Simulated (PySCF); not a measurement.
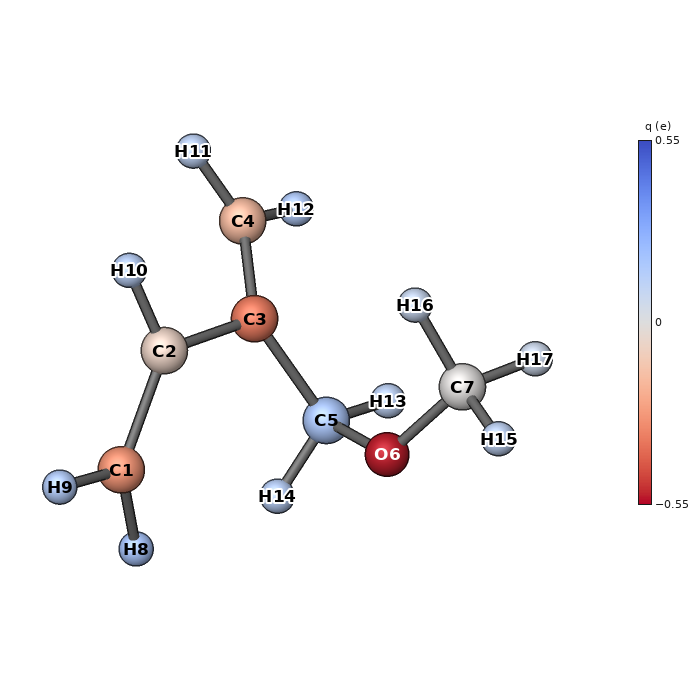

Atoms are coloured by their Mulliken charges. Geometry: a distorted geometry made from a computed GFN2-xTB structure, not a minimum. Level of theory: PBE0/pcSseg-1, gas phase (PySCF 2.14.0).

List the Mulliken charges.

```json
{"atom": "C1", "value (e)": "−0.28"}
{"atom": "C2", "value (e)": "−0.07"}
{"atom": "C3", "value (e)": "−0.35"}
{"atom": "C4", "value (e)": "−0.16"}
{"atom": "C5", "value (e)": "0.17"}
{"atom": "O6", "value (e)": "−0.52"}
{"atom": "C7", "value (e)": "0.00"}
{"atom": "H8", "value (e)": "0.18"}
{"atom": "H9", "value (e)": "0.15"}
{"atom": "H10", "value (e)": "0.13"}
{"atom": "H11", "value (e)": "0.11"}
{"atom": "H12", "value (e)": "0.15"}
{"atom": "H13", "value (e)": "0.11"}
{"atom": "H14", "value (e)": "0.13"}
{"atom": "H15", "value (e)": "0.11"}
{"atom": "H16", "value (e)": "0.08"}
{"atom": "H17", "value (e)": "0.06"}
```

Mulliken values depend strongly on the basis set and can even reverse the polarity of a bond.

Cost: the PBE0/pcSseg-1 NMR shielding run behind this (17 atoms in its input) needed 27 s of wall time on one thread (processor not recorded).
